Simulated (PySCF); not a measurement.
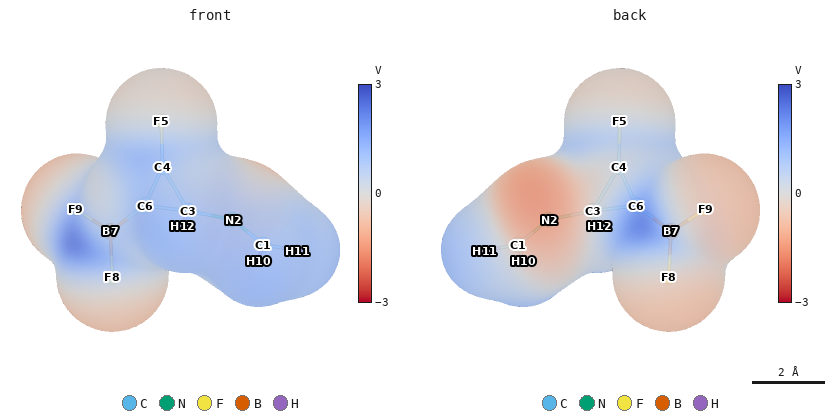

Figure 1: C₄H₃BF₃N (SMILES C=N[C@H]1C(F)=C1B(F)F). The electrostatic potential painted on the density surface at 0.002 e/bohr³, seen from the front and from behind; the colour scale runs from red (negative) to blue (positive).

Geometry: GFN2-xTB.

Computed with CAM-B3LYP/def2-SVPD, SCF density, gas phase in PySCF.

```yaml
atoms:
  - { symbol: C, position_ang: [2.2959, -0.5516, -0.6766] }
  - { symbol: N, position_ang: [1.2626, 0.1571, -0.6167] }
  - { symbol: C, position_ang: [0.4150, 0.0828, 0.5011] }
  - { symbol: C, position_ang: [-0.4151, 1.2652, 0.8170] }
  - { symbol: F, position_ang: [-0.3769, 2.4638, 1.3273] }
  - { symbol: C, position_ang: [-1.0990, 0.3025, 0.2537] }
  - { symbol: B, position_ang: [-2.3782, -0.2858, -0.3252] }
  - { symbol: F, position_ang: [-2.4203, -1.4657, -0.9042] }
  - { symbol: F, position_ang: [-3.5319, 0.3457, -0.2640] }
  - { symbol: H, position_ang: [2.6102, -1.2510, 0.1053] }
  - { symbol: H, position_ang: [2.9209, -0.4689, -1.5516] }
  - { symbol: H, position_ang: [0.7180, -0.5949, 1.3079] }
```

Question: Which sites attract a positive test charge, and which a negative one?

Answer: A positive charge is drawn to the negative regions and a negative charge to the positive ones. The most negative region (about −1.4 V) lies over N2, the most positive (about +2.0 V) over B7. N2 is a likely acceptor of a hydrogen bond.

Question: How polar is the molecule by this calculation?

Answer: Its dipole moment is 2.83 D.

Run time: the TDDFT CAM-B3LYP/def2-SVPD run behind this (12 atoms in its input) took 96 s of wall time on one thread of Arm Neoverse N1, with a peak memory of 0.97 GiB. The host was shared, so the time is rough.
